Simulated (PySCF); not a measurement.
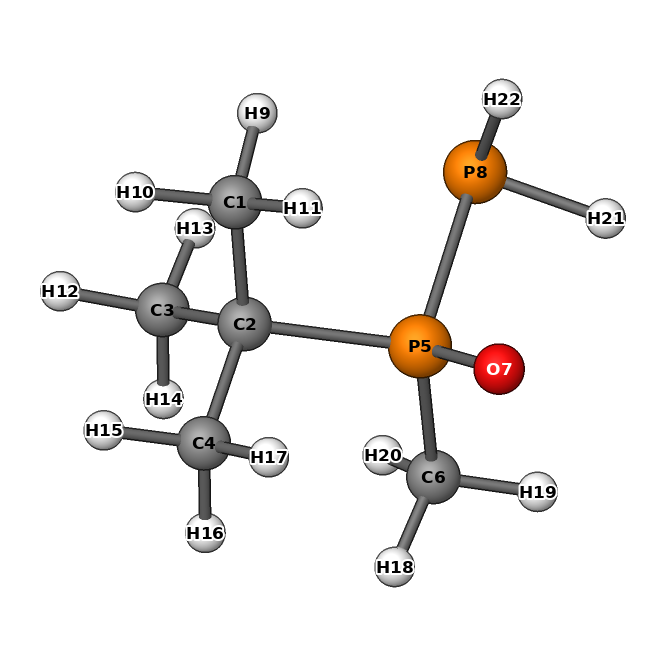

The questions are on isotropic NMR shieldings of the C atoms. The geometry was computed by an optimisation with PBE0-D3(BJ)/def2-SVP. No frequency run is at hand to confirm it as a minimum. Properties computed with GIAO ωB97X-D/pcSseg-1 NMR shielding, non-relativistic, gas phase (PySCF 2.14.0).

List the isotropic NMR shieldings of the C atoms.

```csv
atom,σ (ppm)
C1,159.3
C2,148.8
C3,158.4
C4,161.1
C6,168.8
```

Cost: the wB97X-D/pcSseg-1 NMR shielding run behind this (22 atoms in its input) took 1.8 min (wall time) on one thread of Arm Neoverse N1, with a peak memory of 1.2 GiB. The host was shared with other jobs, which can slow a run.
